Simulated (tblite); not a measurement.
## Geometry relaxation of C3H8BrGeP

C3H8BrGeP, computed with GFN2-xTB geometry optimisation, gas phase (tblite 0.8.0).

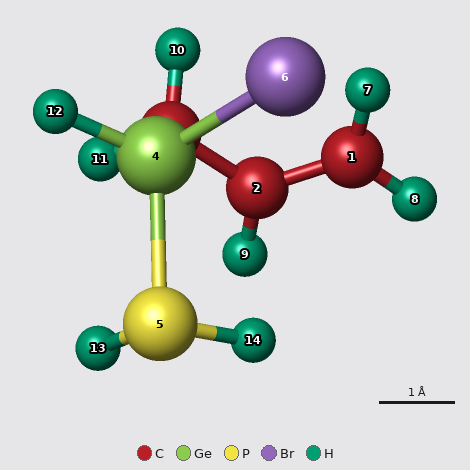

The starting structure (ball-and-stick view, seen at a tilt; atoms are numbered from 1 in the order of the input). Sticks mark near contacts.

**Input file**
```
{"job": {"xc": "GFN2-xTB", "basis": "xTB", "kind": "relax"}, "charge": 0, "multiplicity": 1}
C     -0.909700     0.187200     1.955300
C     -0.833400     0.797900     0.758100
C     -0.982500     0.033400    -0.514200
Ge     0.600400    -1.012100    -0.922600
P      2.462800     0.296100    -0.770100
Br     0.795800    -2.809200     0.560300
H     -1.108900    -0.872500     2.025800
H     -0.801200     0.772700     2.872100
H     -0.658100     1.862800     0.731200
H     -1.885900    -0.626800    -0.465000
H     -1.140600     0.758400    -1.348600
H      0.475800    -1.578800    -2.353800
H      1.821500     1.428600    -1.422100
H      2.163500     0.761800     0.561800
```

The first line tells a small driver script what to run in tblite; the rest is the geometry in Å.

Launched with:
```bash
OMP_NUM_THREADS=1 python <driver script> task.json out
```

**The program's output**
```
step      E/eV     max force
  0    -518.10078    1.909
  1    -518.21160    1.304
  2    -518.26645    0.514
  3    -518.28558    0.492
  4    -518.30744    0.469
  5    -518.32206    0.389
  6    -518.33101    0.204
  7    -518.33410    0.121
  8    -518.33698    0.132
  9    -518.34013    0.206
 10    -518.34400    0.186
 11    -518.34727    0.170
 12    -518.34973    0.137
 13    -518.35171    0.132
 14    -518.35366    0.135
 15    -518.35546    0.162
 16    -518.35710    0.137
 17    -518.35867    0.104
 18    -518.36031    0.109
 19    -518.36220    0.146
 20    -518.36454    0.205
 21    -518.36731    0.207
 22    -518.37004    0.159
 23    -518.37227    0.126
 24    -518.37415    0.134
 25    -518.37610    0.134
 26    -518.37790    0.109
 27    -518.37906    0.071
 28    -518.37969    0.068
 29    -518.38021    0.064
 30    -518.38085    0.070
 31    -518.38154    0.080
 32    -518.38209    0.061
 33    -518.38250    0.056
 34    -518.38286    0.064
 35    -518.38322    0.061
 36    -518.38355    0.059
 37    -518.38381    0.047
 38    -518.38403    0.038
 39    -518.38424    0.045
 40    -518.38447    0.043
 41    -518.38474    0.053
 42    -518.38508    0.051
 43    -518.38548    0.080
 44    -518.38593    0.083
 45    -518.38639    0.060
 46    -518.38681    0.061
 47    -518.38717    0.044
 48    -518.38741    0.037
 49    -518.38757    0.028
 50    -518.38769    0.026
 51    -518.38783    0.028
 52    -518.38799    0.036
 53    -518.38815    0.041
 54    -518.38827    0.037
 55    -518.38837    0.028
 56    -518.38847    0.028
 57    -518.38858    0.026
 58    -518.38868    0.029
 59    -518.38875    0.020
 60    -518.38878    0.012
 61    -518.38880    0.011
 62    -518.38882    0.016
 63    -518.38885    0.018
 64    -518.38887    0.016
 65    -518.38890    0.014
 66    -518.38891    0.012
 67    -518.38893    0.012
 68    -518.38894    0.015
 69    -518.38897    0.019
 70    -518.38901    0.027
 71    -518.38906    0.028
 72    -518.38912    0.023
 73    -518.38918    0.021
 74    -518.38923    0.023
 75    -518.38926    0.015
 76    -518.38929    0.014
 77    -518.38931    0.018
 78    -518.38934    0.020
 79    -518.38938    0.015
 80    -518.38941    0.013
 81    -518.38943    0.012
 82    -518.38944    0.014
 83    -518.38946    0.013
 84    -518.38948    0.011
 85    -518.38949    0.010
 86    -518.38950    0.009
 87    -518.38951    0.009
 88    -518.38952    0.008
 89    -518.38953    0.007
 90    -518.38954    0.009
 91    -518.38955    0.010
 92    -518.38956    0.008
 93    -518.38957    0.007
 94    -518.38958    0.007
 95    -518.38958    0.004
 96    -518.38958    0.004
 97    -518.38958    0.004
 98    -518.38959    0.006
 99    -518.38959    0.006
100    -518.38959    0.006
101    -518.38960    0.005
102    -518.38960    0.003
103    -518.38960    0.004
104    -518.38961    0.005
105    -518.38961    0.007
106    -518.38961    0.008
107    -518.38962    0.005
108    -518.38962    0.005
109    -518.38962    0.004
110    -518.38963    0.007
111    -518.38963    0.008
112    -518.38963    0.007
113    -518.38964    0.007
114    -518.38965    0.008
115    -518.38965    0.010
116    -518.38966    0.011
117    -518.38967    0.009
118    -518.38968    0.009
119    -518.38969    0.008
120    -518.38969    0.008
121    -518.38970    0.007
122    -518.38970    0.005
123    -518.38971    0.005
124    -518.38971    0.006
125    -518.38971    0.005
126    -518.38972    0.005
127    -518.38972    0.005
128    -518.38972    0.005
129    -518.38972    0.004
130    -518.38973    0.003
131    -518.38973    0.002
```

**Trajectory as extended XYZ (Å, eV, eV/Å), 12 frames, from step=0 to step=131**
```
14
Properties=species:S:1:pos:R:3:forces:R:3 step=0 energy=-518.10078
C    -0.9097    0.1872    1.9553    0.0740   0.9650  -0.7240
C    -0.8334    0.7979    0.7581   -0.2350  -0.9220   1.4260
C    -0.9825    0.0334   -0.5142   -1.7340   0.7680  -0.2170
Ge    0.6004   -1.0121   -0.9226    0.6290  -0.5430  -0.1650
P     2.4628    0.2961   -0.7701    0.3060   1.2160   0.2920
Br    0.7958   -2.8092    0.5603   -0.0720   0.2100  -0.3280
H    -1.1089   -0.8725    2.0258    0.0260   0.1720   0.1420
H    -0.8012    0.7727    2.8721   -0.0600  -0.4580  -0.3820
H    -0.6581    1.8628    0.7312    0.0650   0.0090  -0.2280
H    -1.8859   -0.6268   -0.4650    0.6330   0.5020  -0.0370
H    -1.1406    0.7584   -1.3486    0.0540  -0.5870   0.4010
H     0.4758   -1.5788   -2.3538   -0.0250  -0.2110   0.1140
H     1.8215    1.4286   -1.4221    0.3120  -0.8360   0.5280
H     2.1635    0.7618    0.5618    0.0250  -0.2850  -0.8220
14
Properties=species:S:1:pos:R:3:forces:R:3 step=11 energy=-518.34727
C    -0.9362    0.2089    1.9689    0.0430  -0.0310  -0.0410
C    -0.8676    0.7910    0.7813   -0.0770   0.0180   0.0270
C    -1.0385    0.0620   -0.5074    0.0150   0.0350   0.0700
Ge    0.6570   -0.9656   -0.9565   -0.1460  -0.0200   0.0850
P     2.5565    0.3398   -0.7669    0.1030   0.0720  -0.0120
Br    0.7844   -2.7779    0.4681    0.0050  -0.0030   0.0110
H    -1.1402   -0.8464    2.0652   -0.0430   0.0260   0.0140
H    -0.7841    0.7504    2.8877   -0.0310   0.0270  -0.0550
H    -0.6583    1.8529    0.7060    0.0300  -0.0490   0.0030
H    -1.8741   -0.6340   -0.4649    0.0300  -0.0670   0.0380
H    -1.2071    0.7514   -1.3337   -0.0500   0.0190   0.0030
H     0.4890   -1.6638   -2.3120    0.0130  -0.0410  -0.1320
H     1.8597    1.3810   -1.3684    0.0820   0.0410  -0.0250
H     2.1587    0.7499    0.5009    0.0240  -0.0250   0.0150
14
Properties=species:S:1:pos:R:3:forces:R:3 step=23 energy=-518.37227
C    -0.9861    0.2217    1.9807    0.0980  -0.0320   0.0400
C    -0.8834    0.7753    0.7839   -0.0340   0.0150   0.0100
C    -1.0760    0.0392   -0.4923   -0.0790   0.0000  -0.0080
Ge    0.6503   -0.9295   -0.9996    0.0160   0.1250  -0.0070
P     2.6161    0.3230   -0.7904   -0.0380  -0.0560   0.0080
Br    0.7791   -2.7308    0.4446    0.0160   0.0260  -0.0210
H    -1.2295   -0.8195    2.1060   -0.0750  -0.0410   0.0060
H    -0.8069    0.7836    2.8808   -0.0390   0.0170   0.0130
H    -0.6214    1.8226    0.7041    0.0320   0.0370  -0.0740
H    -1.8536   -0.7190   -0.3940    0.0540  -0.0200   0.0120
H    -1.3533    0.7162   -1.3014    0.0680  -0.0600   0.0090
H     0.5076   -1.6502   -2.3647   -0.0140   0.0410   0.0140
H     2.0324    1.4422   -1.3705   -0.0330  -0.0390  -0.0360
H     2.2241    0.7248    0.4809    0.0290  -0.0150   0.0330
14
Properties=species:S:1:pos:R:3:forces:R:3 step=35 energy=-518.38322
C    -1.0169    0.2348    1.9916    0.0170  -0.0170  -0.0150
C    -0.8961    0.7694    0.7868    0.0050   0.0120   0.0220
C    -1.0987    0.0159   -0.4757    0.0410   0.0170   0.0420
Ge    0.6516   -0.8805   -1.0120    0.0040  -0.0460  -0.0240
P     2.6471    0.2981   -0.7994   -0.0040   0.0140  -0.0110
Br    0.8021   -2.6902    0.4174    0.0110  -0.0250  -0.0160
H    -1.3123   -0.7938    2.1241   -0.0250   0.0180   0.0080
H    -0.8275    0.8000    2.8879   -0.0200   0.0130  -0.0060
H    -0.5857    1.8026    0.6766   -0.0040  -0.0060   0.0040
H    -1.8269   -0.7830   -0.3481   -0.0260  -0.0140   0.0040
H    -1.4175    0.6675   -1.2860   -0.0090   0.0060  -0.0320
H     0.4979   -1.5748   -2.3901    0.0010   0.0180   0.0210
H     2.0954    1.4302   -1.3872    0.0000  -0.0070   0.0260
H     2.2868    0.7032    0.4822    0.0090   0.0160  -0.0250
14
Properties=species:S:1:pos:R:3:forces:R:3 step=47 energy=-518.38717
C    -1.0600    0.2589    2.0050    0.0220   0.0000   0.0300
C    -0.8941    0.7704    0.7965   -0.0070   0.0010  -0.0030
C    -1.0900   -0.0008   -0.4539   -0.0030  -0.0180  -0.0260
Ge    0.6618   -0.8846   -1.0086    0.0080  -0.0430   0.0020
P     2.6594    0.2974   -0.8256    0.0270  -0.0020   0.0000
Br    0.8432   -2.7486    0.3502   -0.0060   0.0270  -0.0140
H    -1.3928   -0.7560    2.1473   -0.0120  -0.0180   0.0010
H    -0.8733    0.8323    2.8957   -0.0210   0.0240   0.0200
H    -0.5551    1.7927    0.6785    0.0160   0.0140  -0.0080
H    -1.8128   -0.8038   -0.3092    0.0100   0.0140  -0.0210
H    -1.4150    0.6318   -1.2795   -0.0060  -0.0020   0.0320
H     0.4905   -1.5325   -2.4042    0.0060   0.0040  -0.0020
H     2.0947    1.4332   -1.3876   -0.0210   0.0170  -0.0210
H     2.3429    0.7090    0.4636   -0.0130  -0.0180   0.0090
14
Properties=species:S:1:pos:R:3:forces:R:3 step=59 energy=-518.38875
C    -1.0834    0.2738    2.0188    0.0020  -0.0020   0.0000
C    -0.8850    0.7642    0.8061   -0.0030   0.0010   0.0000
C    -1.0760   -0.0123   -0.4428    0.0090   0.0000   0.0020
Ge    0.6722   -0.8899   -1.0177    0.0180   0.0020   0.0090
P     2.6660    0.3022   -0.8447   -0.0150   0.0050   0.0000
Br    0.8590   -2.7681    0.3172    0.0000   0.0110  -0.0020
H    -1.4321   -0.7352    2.1694   -0.0080   0.0060  -0.0030
H    -0.9169    0.8626    2.9042    0.0050   0.0000   0.0010
H    -0.5282    1.7804    0.6791    0.0030  -0.0040   0.0100
H    -1.7957   -0.8177   -0.3003   -0.0040   0.0020   0.0030
H    -1.4094    0.6246   -1.2609   -0.0010  -0.0040  -0.0100
H     0.4945   -1.5157   -2.4203   -0.0070  -0.0100  -0.0130
H     2.0796    1.4364   -1.3919    0.0000  -0.0010   0.0010
H     2.3548    0.6942    0.4522   -0.0010  -0.0040   0.0020
14
Properties=species:S:1:pos:R:3:forces:R:3 step=71 energy=-518.38906
C    -1.0858    0.2741    2.0185    0.0050   0.0050  -0.0140
C    -0.8773    0.7630    0.8064   -0.0170  -0.0060   0.0090
C    -1.0706   -0.0125   -0.4432    0.0080   0.0060   0.0040
Ge    0.6749   -0.8924   -1.0223   -0.0010  -0.0040  -0.0060
P     2.6619    0.3100   -0.8480   -0.0080  -0.0040   0.0010
Br    0.8647   -2.7634    0.3211    0.0040   0.0000   0.0020
H    -1.4472   -0.7307    2.1687    0.0050   0.0140  -0.0090
H    -0.9145    0.8612    2.9043   -0.0020  -0.0020  -0.0010
H    -0.5128    1.7775    0.6831    0.0060  -0.0270   0.0000
H    -1.7924   -0.8164   -0.3003    0.0010   0.0080   0.0020
H    -1.4021    0.6240   -1.2626   -0.0080   0.0030   0.0000
H     0.4888   -1.5253   -2.4232    0.0030   0.0020   0.0080
H     2.0668    1.4437   -1.3868   -0.0010   0.0020   0.0040
H     2.3452    0.6868    0.4525    0.0050   0.0040  -0.0020
14
Properties=species:S:1:pos:R:3:forces:R:3 step=83 energy=-518.38946
C    -1.0998    0.2804    2.0188    0.0020  -0.0010   0.0080
C    -0.8648    0.7572    0.8076   -0.0030  -0.0030  -0.0070
C    -1.0672   -0.0176   -0.4403   -0.0050  -0.0040  -0.0110
Ge    0.6762   -0.8944   -1.0279   -0.0030   0.0030   0.0010
P     2.6557    0.3204   -0.8602    0.0030   0.0000  -0.0030
Br    0.8883   -2.7626    0.3157   -0.0030  -0.0010   0.0040
H    -1.4918   -0.7126    2.1672   -0.0060  -0.0030   0.0040
H    -0.9216    0.8655    2.9043    0.0030  -0.0010   0.0050
H    -0.4655    1.7578    0.6839   -0.0020   0.0010  -0.0040
H    -1.7895   -0.8202   -0.2923    0.0040   0.0100   0.0010
H    -1.4043    0.6196   -1.2575    0.0030  -0.0020   0.0060
H     0.4834   -1.5298   -2.4254    0.0060   0.0000  -0.0020
H     2.0478    1.4584   -1.3746   -0.0040   0.0010  -0.0010
H     2.3523    0.6772    0.4490    0.0030  -0.0010   0.0000
14
Properties=species:S:1:pos:R:3:forces:R:3 step=95 energy=-518.38958
C    -1.0995    0.2785    2.0182   -0.0010  -0.0010  -0.0010
C    -0.8626    0.7544    0.8069    0.0000   0.0000   0.0010
C    -1.0688   -0.0172   -0.4424    0.0040   0.0000  -0.0010
Ge    0.6750   -0.8954   -1.0273    0.0030   0.0020  -0.0010
P     2.6519    0.3248   -0.8650    0.0000   0.0000  -0.0020
Br    0.8873   -2.7578    0.3245   -0.0020   0.0000   0.0010
H    -1.5007   -0.7108    2.1672    0.0010  -0.0030   0.0000
H    -0.9145    0.8613    2.9040   -0.0020   0.0010   0.0010
H    -0.4564    1.7524    0.6835    0.0000   0.0000   0.0000
H    -1.7942   -0.8168   -0.2964   -0.0010   0.0000   0.0010
H    -1.4023    0.6235   -1.2579   -0.0020   0.0010  -0.0030
H     0.4909   -1.5348   -2.4245   -0.0020   0.0000   0.0040
H     2.0361    1.4627   -1.3703   -0.0010   0.0000   0.0010
H     2.3570    0.6748    0.4480    0.0020   0.0000  -0.0010
14
Properties=species:S:1:pos:R:3:forces:R:3 step=107 energy=-518.38962
C    -1.0997    0.2763    2.0174   -0.0030   0.0010   0.0000
C    -0.8624    0.7540    0.8069    0.0030  -0.0010   0.0020
C    -1.0676   -0.0158   -0.4437   -0.0030   0.0010  -0.0010
Ge    0.6756   -0.8953   -1.0261    0.0030  -0.0040  -0.0010
P     2.6517    0.3277   -0.8698    0.0000  -0.0030  -0.0010
Br    0.8827   -2.7550    0.3308    0.0030   0.0030  -0.0010
H    -1.5005   -0.7133    2.1651    0.0000   0.0000  -0.0010
H    -0.9157    0.8584    2.9039    0.0000  -0.0010   0.0010
H    -0.4552    1.7518    0.6851   -0.0020   0.0020   0.0010
H    -1.7937   -0.8152   -0.2990    0.0000   0.0030  -0.0010
H    -1.3996    0.6258   -1.2592   -0.0010  -0.0010   0.0020
H     0.4896   -1.5391   -2.4209    0.0000   0.0010   0.0020
H     2.0302    1.4656   -1.3683    0.0000   0.0000   0.0010
H     2.3639    0.6735    0.4459    0.0000  -0.0010  -0.0020
14
Properties=species:S:1:pos:R:3:forces:R:3 step=119 energy=-518.38969
C    -1.1057    0.2735    2.0170   -0.0040   0.0020   0.0010
C    -0.8636    0.7548    0.8089    0.0010  -0.0030  -0.0020
C    -1.0671   -0.0124   -0.4436    0.0030  -0.0030  -0.0040
Ge    0.6764   -0.8934   -1.0257   -0.0070  -0.0030   0.0020
P     2.6540    0.3280   -0.8854    0.0010   0.0020   0.0000
Br    0.8891   -2.7433    0.3438    0.0020   0.0010  -0.0010
H    -1.5089   -0.7160    2.1590    0.0010  -0.0020   0.0020
H    -0.9242    0.8517    2.9065    0.0020   0.0010   0.0020
H    -0.4550    1.7525    0.6907   -0.0010  -0.0010   0.0010
H    -1.7931   -0.8123   -0.3010    0.0000   0.0040  -0.0020
H    -1.3986    0.6302   -1.2585    0.0010   0.0000   0.0010
H     0.4867   -1.5462   -2.4158   -0.0010   0.0000   0.0020
H     2.0253    1.4700   -1.3645    0.0020   0.0030  -0.0040
H     2.3839    0.6626    0.4368    0.0010  -0.0010   0.0020
14
Properties=species:S:1:pos:R:3:forces:R:3 step=131 energy=-518.38973
C    -1.1098    0.2718    2.0178   -0.0020   0.0010  -0.0010
C    -0.8652    0.7541    0.8105    0.0000   0.0000   0.0010
C    -1.0661   -0.0108   -0.4439   -0.0010   0.0010   0.0010
Ge    0.6764   -0.8937   -1.0245    0.0010   0.0020   0.0000
P     2.6548    0.3287   -0.8944   -0.0010   0.0000   0.0010
Br    0.8950   -2.7392    0.3494    0.0000   0.0000   0.0010
H    -1.5124   -0.7182    2.1588    0.0010   0.0000   0.0000
H    -0.9300    0.8496    2.9079    0.0010  -0.0010  -0.0010
H    -0.4570    1.7522    0.6947    0.0000  -0.0010   0.0000
H    -1.7950   -0.8087   -0.3053    0.0010  -0.0010  -0.0010
H    -1.3936    0.6342   -1.2585    0.0010   0.0010   0.0000
H     0.4831   -1.5512   -2.4116   -0.0010   0.0000  -0.0010
H     2.0240    1.4735   -1.3642    0.0000  -0.0010  -0.0010
H     2.3950    0.6573    0.4315    0.0000   0.0010   0.0000
```

**Summary**

| quantity | value |
| --- | --- |
| outcome | converged |
| total energy | −518.3897 eV |
| hardware | 1 CPU thread, shared host |
| wall time | 1.6 s |
| peak memory | 0.18 GiB |

Hardware used: one thread of Intel Xeon Platinum 8259CL. The machine was shared with other jobs.
